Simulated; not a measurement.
# Alloy of Li2O and Li2S (28 of 32 O sites exchanged), 96 atoms

Wanted: the relaxed alloy cell and its gap (PBEsol and r²SCAN).

All numbers are computed with an electronic-structure code (PAW, plane waves).

**1. The system as built**

96 atoms (64 Li, 28 S, 4 O); a = 11.055 Å, b = 11.055 Å, c = 11.055 Å, α = 90.00°, β = 90.00°, γ = 90.00°. All atoms were shaken off their sites by about 0.02 Å along each axis.

Steps to follow: (2) PBEsol cell relaxation at the single k point (¼, ¼, ¼), on 1 × NVIDIA H100 80GB HBM3 with 2 threads of AMD EPYC 7R13; (3) r²SCAN single point at the single k point (¼, ¼, ¼), on 1 × NVIDIA H100 80GB HBM3 with 2 threads of AMD EPYC 7R13.

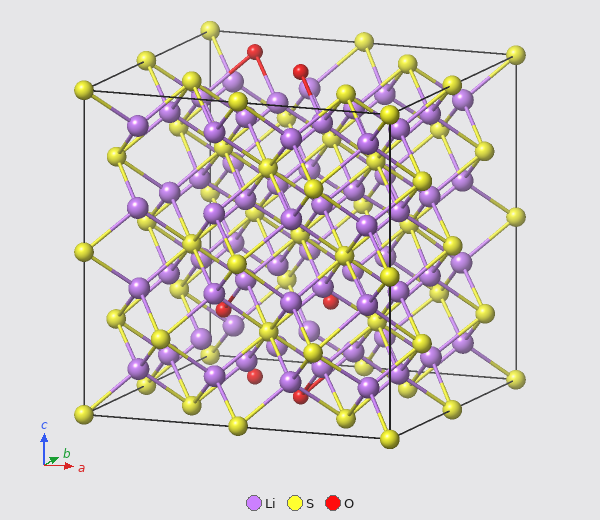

Start, viewed slightly off an axis; lithium purple, sulfur yellow, oxygen red. Atoms on faces are repeated.

**2. Relaxing cell and atoms with PBEsol**

File in.yaml:

```yaml
crystal:
  lattice:
    - [11.055412, 0.000000, 0.000000]
    - [0.000000, 11.055412, 0.000000]
    - [0.000000, 0.000000, 11.055412]
  atoms:
    - { symbol: Li, position: [0.375675, 0.123896, 0.124138] }
    - { symbol: Li, position: [0.373683, 0.124877, 0.624870] }
    - { symbol: Li, position: [0.373548, 0.623485, 0.124589] }
    - { symbol: Li, position: [0.375289, 0.624569, 0.623740] }
    - { symbol: Li, position: [0.877188, 0.127495, 0.125756] }
    - { symbol: Li, position: [0.872573, 0.125187, 0.625096] }
    - { symbol: Li, position: [0.875819, 0.626248, 0.128310] }
    - { symbol: Li, position: [0.872636, 0.623596, 0.623722] }
    - { symbol: Li, position: [0.122466, 0.374740, 0.125706] }
    - { symbol: Li, position: [0.124664, 0.376174, 0.624305] }
    - { symbol: Li, position: [0.126752, 0.877161, 0.122064] }
    - { symbol: Li, position: [0.125756, 0.877454, 0.624492] }
    - { symbol: Li, position: [0.624637, 0.373525, 0.124943] }
    - { symbol: Li, position: [0.623338, 0.375353, 0.626502] }
    - { symbol: Li, position: [0.621599, 0.876961, 0.125926] }
    - { symbol: Li, position: [0.624883, 0.873411, 0.625814] }
    - { symbol: Li, position: [0.127516, 0.127294, 0.375573] }
    - { symbol: Li, position: [0.123978, 0.125267, 0.875983] }
    - { symbol: Li, position: [0.125744, 0.625681, 0.375607] }
    - { symbol: Li, position: [0.126013, 0.626593, 0.873566] }
    - { symbol: Li, position: [0.626522, 0.120892, 0.370694] }
    - { symbol: Li, position: [0.625776, 0.123636, 0.874308] }
    - { symbol: Li, position: [0.621896, 0.624067, 0.375898] }
    - { symbol: Li, position: [0.624826, 0.624883, 0.876011] }
    - { symbol: Li, position: [0.125089, 0.127098, 0.126465] }
    - { symbol: Li, position: [0.124298, 0.124118, 0.623471] }
    - { symbol: Li, position: [0.125039, 0.625679, 0.127529] }
    - { symbol: Li, position: [0.121773, 0.621118, 0.623189] }
    - { symbol: Li, position: [0.623907, 0.123486, 0.124884] }
    - { symbol: Li, position: [0.625118, 0.127151, 0.626032] }
    - { symbol: Li, position: [0.624537, 0.621602, 0.127646] }
    - { symbol: Li, position: [0.625335, 0.623658, 0.624077] }
    - { symbol: Li, position: [0.373068, 0.377331, 0.375443] }
    - { symbol: Li, position: [0.376326, 0.372875, 0.876812] }
    - { symbol: Li, position: [0.376334, 0.876744, 0.375223] }
    - { symbol: Li, position: [0.376245, 0.875541, 0.872395] }
    - { symbol: Li, position: [0.873447, 0.374965, 0.376251] }
    - { symbol: Li, position: [0.875471, 0.374243, 0.877756] }
    - { symbol: Li, position: [0.873356, 0.874096, 0.373375] }
    - { symbol: Li, position: [0.877259, 0.875444, 0.874950] }
    - { symbol: Li, position: [0.376848, 0.374136, 0.124963] }
    - { symbol: Li, position: [0.374558, 0.370385, 0.624203] }
    - { symbol: Li, position: [0.375608, 0.873968, 0.124190] }
    - { symbol: Li, position: [0.376535, 0.874348, 0.622044] }
    - { symbol: Li, position: [0.872663, 0.377353, 0.122936] }
    - { symbol: Li, position: [0.874656, 0.375535, 0.623707] }
    - { symbol: Li, position: [0.877167, 0.875837, 0.126492] }
    - { symbol: Li, position: [0.876680, 0.874588, 0.626216] }
    - { symbol: Li, position: [0.375516, 0.122015, 0.378430] }
    - { symbol: Li, position: [0.373621, 0.127795, 0.874793] }
    - { symbol: Li, position: [0.375185, 0.625583, 0.373833] }
    - { symbol: Li, position: [0.373854, 0.626696, 0.873806] }
    - { symbol: Li, position: [0.873958, 0.126196, 0.380803] }
    - { symbol: Li, position: [0.877309, 0.123962, 0.878100] }
    - { symbol: Li, position: [0.873040, 0.624416, 0.379018] }
    - { symbol: Li, position: [0.873674, 0.624317, 0.878334] }
    - { symbol: Li, position: [0.123085, 0.373812, 0.375272] }
    - { symbol: Li, position: [0.125376, 0.374754, 0.872838] }
    - { symbol: Li, position: [0.127589, 0.874822, 0.378804] }
    - { symbol: Li, position: [0.124837, 0.877482, 0.874332] }
    - { symbol: Li, position: [0.626518, 0.373974, 0.372325] }
    - { symbol: Li, position: [0.622038, 0.378605, 0.877056] }
    - { symbol: Li, position: [0.624319, 0.874824, 0.372952] }
    - { symbol: Li, position: [0.623654, 0.871746, 0.874431] }
    - { symbol: S, position: [0.999800, 0.999521, 0.999558] }
    - { symbol: S, position: [0.999094, 0.001391, 0.500410] }
    - { symbol: S, position: [0.998327, 0.498037, 0.999077] }
    - { symbol: S, position: [0.999647, 0.498832, 0.503956] }
    - { symbol: S, position: [0.503563, 0.999466, 0.002693] }
    - { symbol: S, position: [0.500256, 0.999036, 0.501966] }
    - { symbol: S, position: [0.499866, 0.499891, 0.501526] }
    - { symbol: S, position: [0.250361, 0.246227, 0.001347] }
    - { symbol: S, position: [0.249981, 0.248382, 0.499555] }
    - { symbol: S, position: [0.249769, 0.748654, 0.504546] }
    - { symbol: S, position: [0.753369, 0.249571, 0.998609] }
    - { symbol: S, position: [0.749037, 0.248476, 0.500719] }
    - { symbol: S, position: [0.748591, 0.749703, 0.999233] }
    - { symbol: S, position: [0.753174, 0.752321, 0.505547] }
    - { symbol: S, position: [0.249929, 0.000191, 0.251173] }
    - { symbol: S, position: [0.250919, 0.996243, 0.750502] }
    - { symbol: S, position: [0.249907, 0.499856, 0.750544] }
    - { symbol: S, position: [0.748480, 0.999860, 0.246870] }
    - { symbol: S, position: [0.749774, 0.001202, 0.752126] }
    - { symbol: S, position: [0.751383, 0.500653, 0.251555] }
    - { symbol: S, position: [0.748603, 0.498236, 0.746862] }
    - { symbol: S, position: [0.001532, 0.250414, 0.248850] }
    - { symbol: S, position: [0.003541, 0.248699, 0.749574] }
    - { symbol: S, position: [0.001501, 0.751119, 0.248547] }
    - { symbol: S, position: [0.001156, 0.747095, 0.749684] }
    - { symbol: S, position: [0.500899, 0.248619, 0.247204] }
    - { symbol: S, position: [0.499604, 0.246997, 0.752333] }
    - { symbol: S, position: [0.500650, 0.749723, 0.751335] }
    - { symbol: O, position: [0.502530, 0.498697, 0.002221] }
    - { symbol: O, position: [0.249943, 0.747944, 0.998731] }
    - { symbol: O, position: [0.250525, 0.498020, 0.250668] }
    - { symbol: O, position: [0.498190, 0.748654, 0.247702] }
  symmetry: { detect: false }
kpoints:
  mp_grid: { grid: [1, 1, 1], shift: [0.25, 0.25, 0.25] }
hamiltonian:
  xc: pbesol
scf:
  occupations: { method: fermi_dirac, width: 0.01 }
relax:
  f_tol: 0.03
  max_steps: 80
  escape_saddle: false
  adjacent_minimum: "off"
  cell: { fix: [shape] }
output:
  forces: true
  eigenvalues: true
  populations: true
```

Command:

```console
$ dft run in.yaml --threads 2 --pin off --max-ram 30400MiB --runs-dir r --events-out ev --progress --plain --backend cuda --devices 0, --max-vram 18GiB
```

Output:

```text
Pseudopotentials: kind: paw
Functional definition: PBEsol
  exchange = pbesol_x
  correlation = pbesol_c
Crystal: 96 atoms, lattice volume = 1351.216 Å³
Basis set: ecut = 420 eV, 26529 PW (Γ), exchange–correlation on 150×150×150 points (8 copies of the dense FFT grid, shifted against one another)
Bands: 288, of which v1, the nominal top of the filled ones, is band 192 counted from 1 (191 counted from 0)
Symmetry: 1 space group operations
k-points: 1
Non-local potential: Li, projectors of the file, l = 0: 3, l = 1: 2, l = 2: 1
Non-local potential: S, projectors of the file, l = 0: 2, l = 1: 2, l = 2: 2
Non-local potential: O, projectors of the file, l = 0: 2, l = 1: 2, l = 2: 1
PAW form: soft (Blöchl's): semilocal exchange-correlation on the pseudo side does not see the compensation charge
PAW frozen core: S, regenerated for the run's functional, and the local potential with it (the file was generated under x = pbe(κ = 0.804, μ = 0.2195149727645171), c = pbe(β = 0.06672455060314922))
PAW frozen core: O, regenerated for the run's functional, and the local potential with it (the file was generated under x = pbe(κ = 0.804, μ = 0.2195149727645171), c = pbe(β = 0.06672455060314922))
PAW one-centre angular grid: Li, 110 points (default); XC on 64 Gauss nodes
PAW one-centre angular grid: S, 110 points (default); XC on 64 Gauss nodes
PAW one-centre angular grid: O, 110 points (default); XC on 64 Gauss nodes
Initial density: superposition of atomic densities (neutral atoms: chi_scale 0, normalization atom), corrected by the library's trained network
Initial wavefunctions: pseudopotential atomic-orbital guess
Functional: x = pbesol(κ = 0.804, μ = 0.12345679012345678), c = pbesol(β = 0.046)
SCF iter   1: F=—  HF=-40131.919359 eV  |F-HF|=—  |Δ(HF+E_count)|=         —  Δρ=5.65e-3  dr2=5.05e-1  ethr=1.77e-3  ⟨swp⟩=6.0  Hψ=1233  notcnv=0  defer=72
preconditioner: auto → Resta (q_TF=auto, 2.212 Å⁻¹)  ε∞=3.3  [insulator: Δε(μ)=3.307 eV  Ē_g=10.585 eV  σ=0.010 eV  W_gap=1.00  n_scr=250 (ndim 8)  ℏωp=16.2 eV  f_vac=0.000  D(μ)=0.00/eV (n_scr^D=0)  ε∞_Penn≈3.3]
SCF iter   2: F=—  HF=-40131.754567 eV  |F-HF|=—  |Δ(HF+E_count)|=   1.65e-1  Δρ=1.86e-3  dr2=7.33e-2  ethr=1.31e-4  ⟨swp⟩=2.0  Hψ=464  notcnv=0  defer=92
SCF iter   3: F=—  HF=-40131.734662 eV  |F-HF|=—  |Δ(HF+E_count)|=   1.99e-2  Δρ=4.92e-4  dr2=5.35e-3  ethr=1.91e-5  ⟨swp⟩=2.0  Hψ=296  notcnv=0  defer=92
SCF iter   4: F=—  HF=-40131.735272 eV  |F-HF|=—  |Δ(HF+E_count)|=   6.10e-4  Δρ=1.41e-4  dr2=5.33e-4  ethr=1.39e-6  ⟨swp⟩=3.0  Hψ=324  notcnv=0  defer=92
SCF iter   5: F=—  HF=-40131.733666 eV  |F-HF|=—  |Δ(HF+E_count)|=   1.61e-3  Δρ=2.79e-5  dr2=1.62e-5  ethr=1.39e-7  ⟨swp⟩=2.0  Hψ=292  notcnv=0  defer=92
SCF iter   6: F=—  HF=-40131.734652 eV  |F-HF|=—  |Δ(HF+E_count)|=   9.86e-4  Δρ=9.12e-6  dr2=1.99e-6  ethr=4.23e-9  ⟨swp⟩=2.0  Hψ=324  notcnv=0  defer=92
SCF iter   7: F=-40131.734652 eV  HF=-40131.734653 eV  |F-HF|=1.41e-8  |Δ(HF+E_count)|=   7.06e-7  Δρ=1.62e-6  dr2=4.69e-8  ethr=2.60e-11  ⟨swp⟩=14.0  Hψ=1945  notcnv=0
SCF 1 converged in 7 iterations: F = -40131.734652 eV  dr2 = 4.69e-8
relax step   1: F+E_penalty+E_count = -40131.73465250 eV  Δ(F+E_penalty+E_count) = +0.000e0 eV  max|allowed force component| = 8.972e-1 eV/Å  Δτ_max = 0.0000 Å  P = +0.965 GPa  Ω = 1351.216 Å³  fix = [alpha, beta, gamma, b/a, c/a]  reactions: b/a -0.010, c/a -0.010 GPa; alpha +0.081, beta +0.018, gamma +0.095 GPa/rad  (7 SCF iters, dr2 threshold 1.00e-7 eV, accepted)
[... from here on, the SCF cycles and remarks between the steps are left out ...]
relax step   2: F+E_penalty+E_count = -40134.04372093 eV  Δ(F+E_penalty+E_count) = -2.309e0 eV  max|allowed force component| = 3.218e-1 eV/Å  Δτ_max = 0.1966 Å  P = +0.314 GPa  Ω = 1351.831 Å³  energy of the carried Pulay correction = -1.606e-4 eV  fix = [alpha, beta, gamma, b/a, c/a]  reactions: b/a -0.007, c/a -0.002 GPa; alpha +0.096, beta +0.056, gamma +0.078 GPa/rad  (6 SCF iters, dr2 thresho [...]
relax step   3: F+E_penalty+E_count = -40134.49955361 eV  Δ(F+E_penalty+E_count) = -4.558e-1 eV  max|allowed force component| = 1.866e-1 eV/Å  Δτ_max = 0.1444 Å  P = +0.138 GPa  Ω = 1349.672 Å³  energy of the carried Pulay correction = +4.036e-4 eV  fix = [alpha, beta, gamma, b/a, c/a]  reactions: b/a -0.002, c/a +0.000 GPa; alpha +0.099, beta +0.074, gamma +0.075 GPa/rad  (6 SCF iters, dr2 thresh [...]
relax step   4: F+E_penalty+E_count = -40134.68697010 eV  Δ(F+E_penalty+E_count) = -1.874e-1 eV  max|allowed force component| = 9.722e-2 eV/Å  Δτ_max = 0.2000 Å  P = +0.066 GPa  Ω = 1354.546 Å³  energy of the carried Pulay correction = -8.684e-4 eV  fix = [alpha, beta, gamma, b/a, c/a]  reactions: b/a -0.000, c/a -0.000 GPa; alpha +0.092, beta +0.079, gamma +0.078 GPa/rad  (6 SCF iters, dr2 thresh [...]
relax step   5: F+E_penalty+E_count = -40134.80576226 eV  Δ(F+E_penalty+E_count) = -1.188e-1 eV  max|allowed force component| = 7.399e-2 eV/Å  Δτ_max = 0.2000 Å  P = +0.061 GPa  Ω = 1358.725 Å³  energy of the carried Pulay correction = -1.955e-3 eV  fix = [alpha, beta, gamma, b/a, c/a]  reactions: b/a +0.000, c/a -0.000 GPa; alpha +0.085, beta +0.079, gamma +0.078 GPa/rad  (7 SCF iters, dr2 thresh [...]
relax step   6: F+E_penalty+E_count = -40134.86099649 eV  Δ(F+E_penalty+E_count) = -5.523e-2 eV  max|allowed force component| = 1.948e-2 eV/Å  Δτ_max = 0.1687 Å  P = +0.067 GPa  Ω = 1362.368 Å³  energy of the carried Pulay correction = -2.900e-3 eV  fix = [alpha, beta, gamma, b/a, c/a]  reactions: b/a +0.000, c/a -0.000 GPa; alpha +0.080, beta +0.077, gamma +0.079 GPa/rad  (6 SCF iters, dr2 thresh [...]
relax step   7: F+E_penalty+E_count = -40134.86833575 eV  Δ(F+E_penalty+E_count) = -7.339e-3 eV  max|allowed force component| = 1.721e-2 eV/Å  Δτ_max = 0.0978 Å  P = -0.003 GPa  Ω = 1365.768 Å³  energy of the carried Pulay correction = -3.780e-3 eV  fix = [alpha, beta, gamma, b/a, c/a]  reactions: b/a +0.000, c/a -0.000 GPa; alpha +0.086, beta +0.098, gamma +0.087 GPa/rad  (7 SCF iters, dr2 thresh [...]
relax step   8: F+E_penalty+E_count = -40134.86818601 eV  Δ(F+E_penalty+E_count) = +1.497e-4 eV  max|allowed force component| = 2.897e-2 eV/Å  Δτ_max = 0.0334 Å  P = +0.001 GPa  Ω = 1366.156 Å³  energy of the carried Pulay correction = -3.880e-3 eV  fix = [alpha, beta, gamma, b/a, c/a]  reactions: b/a +0.000, c/a -0.000 GPa; alpha +0.072, beta +0.058, gamma +0.069 GPa/rad  (7 SCF iters, accepted) [...]
relax step   9: F+E_penalty+E_count = -40134.87199334 eV  Δ(F+E_penalty+E_count) = -3.807e-3 eV  max|allowed force component| = 2.897e-2 eV/Å  Δτ_max = 0.0000 Å  P = +0.005 GPa  Ω = 1366.156 Å³  fix = [alpha, beta, gamma, b/a, c/a]  reactions: b/a +0.000, c/a -0.000 GPa; alpha +0.072, beta +0.058, gamma +0.070 GPa/rad  stress off target by 4.81e-3 GPa on what of the cell is left free  SCF on the b [...]
SCF converged after 8 iterations
Free energy (F): -40134.871993 eV
Harris-Foulkes:  -40134.871993 eV  (|F-HF|=7.28e-12)
Internal energy: -40134.871993 eV  (E = F + TS)
E sigma→0 (E₀):  -40134.871993 eV
Fermi energy:    4.343349 eV
--- Per-component energies (eV) ---
  E_band       = -5583.444158
  E_kinetic    = 5159.611650
  E_local      = -13180.231295  (includes V_loc(G=0)·N_el)
  E_nonlocal   = -1127.438806
  E_hartree    = 4181.966421
  E_xc         = -3711.367975
  E_vxc        = -3767.068519  (∫ρ·V_xc dr)
  E_paw        = -18223.484284  (= ΣΔE_a)
  E_vpaw       = -1032.260403  (= ΣTr[D̂ρ^β])
  E_aug_tail   = 0.010369  (compensation charges beyond the density's cutoff)
  E_ewald      = -13235.813807
  E_core_change = 1.875732  (= ΣΔE_core)
  E_smearing   = -0.000000  (= −TS)
  E_closure    = 0.000000  (closes the sum)
  Σ components = -40134.871993   (vs F -40134.871993, Δ=0.00e0)
--- Forces (eV/Å), atoms counted from 1 ---
  atom   1  Li    -0.00366719    -0.00274398    -0.00429503
  atom   2  Li    -0.00217010    -0.00710315    -0.00343745
[... 62 atoms left out ...]
  atom  65  S      0.02049154    -0.02726246    -0.00239810
[... 2 atoms left out ...]
  atom  68  S      0.02110473     0.00243899    -0.02250260
[... 1 atom left out ...]
  atom  70  S      0.00881402    -0.02822821    -0.02498261
[... 7 atoms left out ...]
  atom  78  S     -0.01954801     0.01091110    -0.01957429
[... 1 atom left out ...]
  atom  80  S     -0.00123596    -0.02896989     0.01987034
[... 1 atom left out ...]
  atom  82  S     -0.02712587    -0.02807857     0.00895032
[... 2 atoms left out ...]
  atom  85  S     -0.02326177     0.00489919     0.01718161
[... 10 atoms left out ...]
  atom  96  O      0.01846151     0.01660611     0.01891642
  max |Σ_I F_I| component: 7.14e-6 eV/Å
--- Stress (GPa, compression-positive) ---
        0.004784      -0.069774      -0.058092
       -0.069774       0.005017      -0.071935
       -0.058092      -0.071935       0.004641
  P = ⅓ Tr σ = 0.0048 GPa (0.048 kbar)
--- Band table (eV) ---
  k-point 0: bands = [... 180 lower levels ..., "1.9491", "2.0591", "2.0600", "2.0619", "2.1145", "2.1980", "2.1986", "2.2811", "2.2820", "2.3801", "2.4895", "2.4926", "6.1888", "6.2335", "6.2348", "6.6133", "6.9727", "7.0415", "7.0425", "7.2722", "7.2731", "7.3021", "7.4431", "7.5042", ... 84 higher levels ...]
--- Relaxed structure (8 steps of the walk, 8 accepted, 1 SCFs on fresh bases) ---
  F+E_penalty+E_count = -40134.87199334 eV   max|allowed force component| = 2.897e-2 eV/Å   (the final SCF, on the basis selected at the relaxed cell)
  cell:  # Å, volume = 1366.1557 Å³
    - [11.096007202994603, -5.66970403783266e-112, -2.937320391571708e-112]
    - [-5.66970403783266e-112, 11.096007202994603, -2.167525646433339e-112]
    - [-2.937320391571708e-112, -2.167525646433339e-112, 11.096007202994603]
  atoms:
    - { symbol: Li, position: [0.37499856581206076, 0.12480784915127494, 0.12527474432627572] }
    - { symbol: Li, position: [0.3749852333856448, 0.12489734638570668, 0.6253580976465082] }
[... 94 atoms left out; the next input holds them all, rounded ...]
--- Löwdin populations: 96 sites ---
  site symbol       q [e]
     0     Li      2.3647
     1     Li      2.3564
[... 94 atoms left out ...]
  spilling = 0.012992 (of n_electrons = 384.000000)
```

Run time: 54 s. Hardware: 1 × NVIDIA H100 80GB HBM3 with 2 threads of AMD EPYC 7R13, shared host; peak host memory 1.3 GiB.

Recorded steps of the relaxation (solves on a freshly chosen basis count as rows, and their energies jump a little):

| accepted step | energy change (eV) | largest force component (eV/Å) | SCF cycles | pressure (GPa) |
| --- | --- | --- | --- | --- |
| 1 | 0.000 | 0.897 | 7 | 0.97 |
| 2 | -2.309 | 0.322 | 6 | 0.31 |
| 3 | -2.765 | 0.187 | 6 | 0.14 |
| 4 | -2.952 | 0.097 | 6 | 0.07 |
| 5 | -3.071 | 0.074 | 7 | 0.06 |
| 6 | -3.126 | 0.019 | 6 | 0.07 |
| 7 | -3.134 | 0.017 | 7 | 0.00 |
| 8 | -3.134 | 0.029 | 7 | 0.00 |
| 9 | -3.137 | 0.029 | 8 | 0.00 |

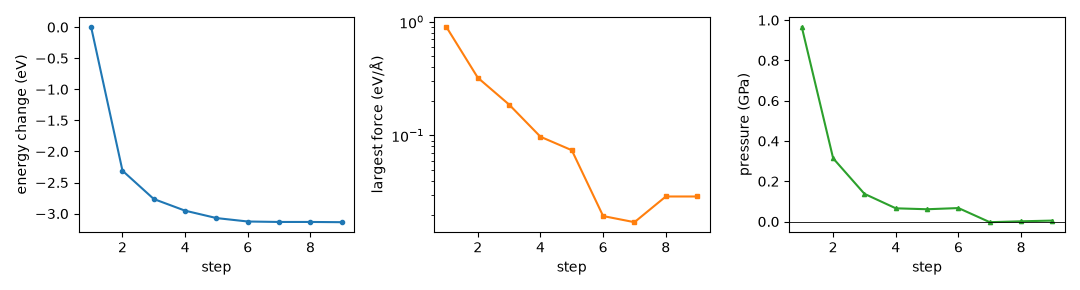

Energy, largest force component and pressure along the relaxation.

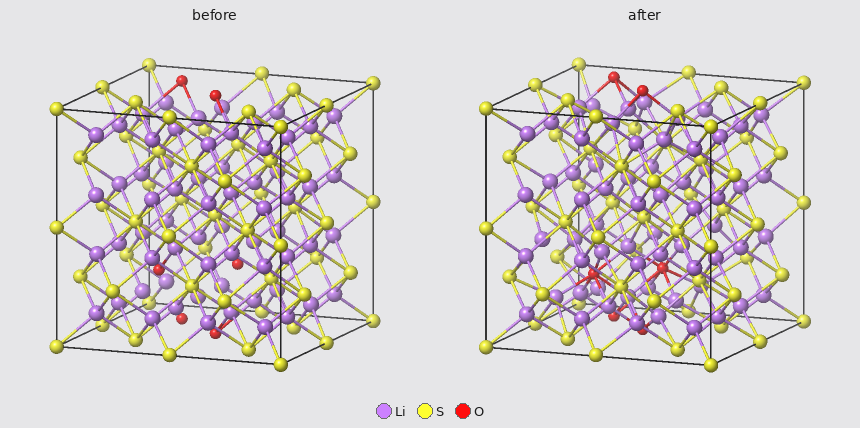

Before and after, at one scale.

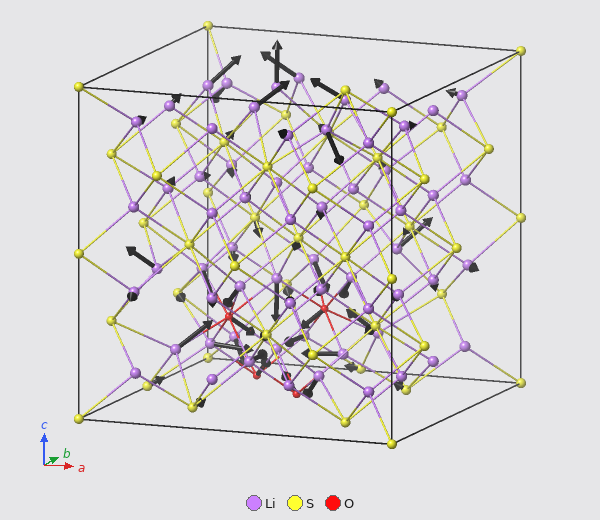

The relaxed cell; black arrows show the larger shifts of the atoms, drawn 4 times longer.

|  | before | after | change |
| --- | --- | --- | --- |
| a (Å) | 11.055 | 11.096 | +0.37 % |
| b (Å) | 11.055 | 11.096 | +0.37 % |
| c (Å) | 11.055 | 11.096 | +0.37 % |
| volume (Å³/atom) | 14.075 | 14.231 | +1.11 % |

Bond lengths by pair after relaxation (within a distance cut, which drops stretched bonds):

| pair | count | mean (Å) | spread (Å) | least | most |
| --- | --- | --- | --- | --- | --- |
| Li–O | 28 | 2.084 | 0.029 | 2.049 | 2.117 |
| Li–S | 224 | 2.438 | 0.056 | 2.287 | 2.539 |

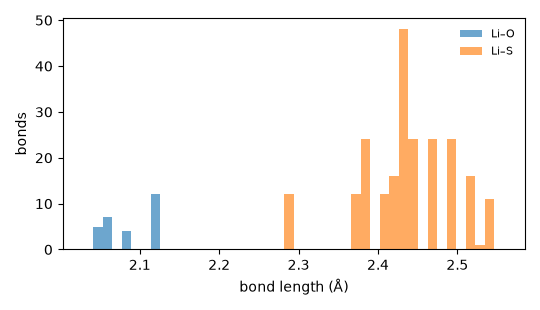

Spread of the bond lengths.

Top filled level 2.493 eV, lowest empty level 6.189 eV: 3.70 eV apart at the single k point (¼, ¼, ¼).

[end of part 1 of 2]
